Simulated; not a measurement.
## Computed against measured: atomisation enthalpy at 298 K

6 molecules with oxygen; the atomisation enthalpy at 298 K in kJ/mol, computed less measured. Shapes, held fixed at every level: PBE0-D4/def2-TZVP. Flexible molecules stand in one conformer, not always the lowest. Thermal terms are harmonic and unscaled (PBE0-D4/def2-TZVP); the spin-orbit lowering of the free atoms is taken from their spectra. Programs: an electronic-structure code. Measured values: Active Thermochemical Tables, CRC Handbook of Chemistry and Physics, NIST-JANAF tables.

Levels: A = HF/def2-TZVPP; B = wB97M-V/def2-TZVPP; C = MP2/def2-SVP; D = CCSD/def2-TZVPP.

```csv
molecule,from tabulated heats,A,B,C,D
SO2 (sulfur dioxide),1072,-640,-11,-160,-137
CH3O (hydroxymethyl radical),1636,-505,+3,-85,-71
C2H4O2 (SMILES CC(=O)O),3236,-1008,+6,-93,-157
C2H4O2 (methyl formate),3162,-1002,+7,-91,-154
C4H10O (SMILES CCCCO),5572,-1495,+5,-213,-201
C4H9NO (butyramide),5833,-1696,+15,-214,-258
```

Task: Which level does best on this set, which worst, and which err to one side?

Result: 
```
             level                    kind  mean error  mean absolute error  worst case
     HF/def2-TZVPP            Hartree–Fock     -1057.7               1057.7      C4H9NO
wB97M-V/def2-TZVPP  range-separated hybrid        +4.2                  7.8      C4H9NO
      MP2/def2-SVP     perturbation theory      -142.7                142.7      C4H9NO
   CCSD/def2-TZVPP   coupled cluster or CI      -163.0                163.0      C4H9NO
```

On this set wB97M-V/def2-TZVPP has the smallest mean absolute error and HF/def2-TZVPP the largest. HF/def2-TZVPP is too low in 6 of 6; wB97M-V/def2-TZVPP is too high in 5 of 6; MP2/def2-SVP is too low in 6 of 6; CCSD/def2-TZVPP is too low in 6 of 6. For HF/def2-TZVPP and CCSD/def2-TZVPP the error grows with the size of the molecule. Hartree–Fock lacks correlation and underbinds. Correlated wave functions converge slowly with the basis. CCSD also lacks the triples, which bind further. Open shells run unrestricted. The set is small.

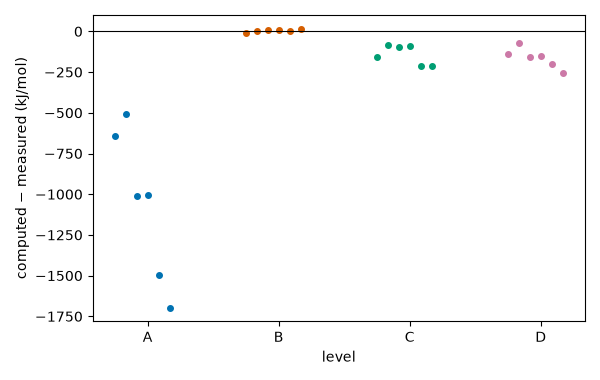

Errors of each level, one point a molecule.

Time and hardware: 24 timed runs behind this (inputs of 3 to 15 atoms) took 0.7 s to 16 min of wall time each (median 5.8 s), on 2 to 4 threads of AMD EPYC 7R13 or Arm Neoverse V1 (where recorded), plus one NVIDIA H100 GPU for 4 of the runs. Among them: wB97M-V/def2-TZVPP single point (6 runs), 3.6 to 14 s each on 2 to 4 threads, plus one NVIDIA H100 GPU for one of the runs; PBE0-D4/def2-TZVP vibrational analysis (6 runs), 4.9 s to 3.7 min each on 2 to 4 threads, plus one NVIDIA H100 GPU for one of the runs. The times give a sense of scale, and aren't a controlled comparison. Some hosts and some GPUs were shared, so the times are rough. The program was a development build.
